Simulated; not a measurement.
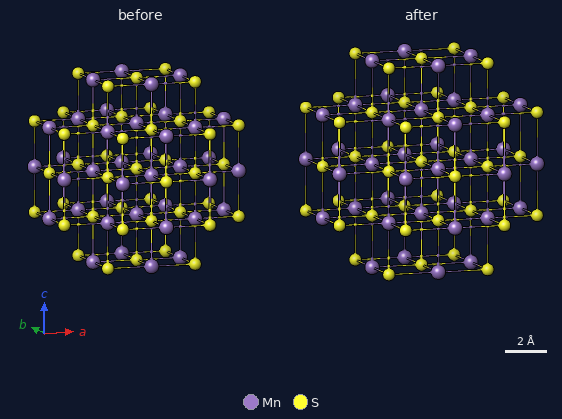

The structure of crystalline MnS (a generated structure, set up in Fm-3m) before (left) and after (right) a relaxation, at one scale.

A ball-and-stick model of the conventional cell (4 times the calculation's cell), seen slightly off an axis. Lengths and directions refer to the drawn axes.

Case: cell and atoms relaxed from a first guess.

These are results of an electronic-structure code, DFT, PBE, PAW with the program's default frozen-core files, scalar-relativistic, not measurements. Settings: plane-wave cutoff 420 eV; k-point mesh 16 × 16 × 16; occupations fermi dirac; smearing width 0.08 eV; collinear spin; cell and atoms relaxed; force threshold 0.005 eV/Å; at most 80 steps.

> Describe what moved and what it gained.

The energy falls by 470 meV per atom in 7 accepted moves (9 points after the start). All forces vanish by symmetry, so only the cell relaxes. Pressure: 41.52 GPa at the start and −0.02 GPa at the end. The SCF was repeated twice at an unchanged geometry on a basis and grid sized afresh for the cell, which shifted the energy by 12.1 meV per atom at most. No atom moves by more than 0.005 Å relative to the cell. Cell: a = b = c 4.505 → 5.102 Å (+13.3 %). Volume +45.3 %. Near-neighbour distances that change, for instance: Mn–S 2.252 → 2.551 Å. The space group stays Fm-3m (No. 225).

The run behind this (2 atoms in its input) took 40 s on one thread (processor not recorded). The program was a development build.
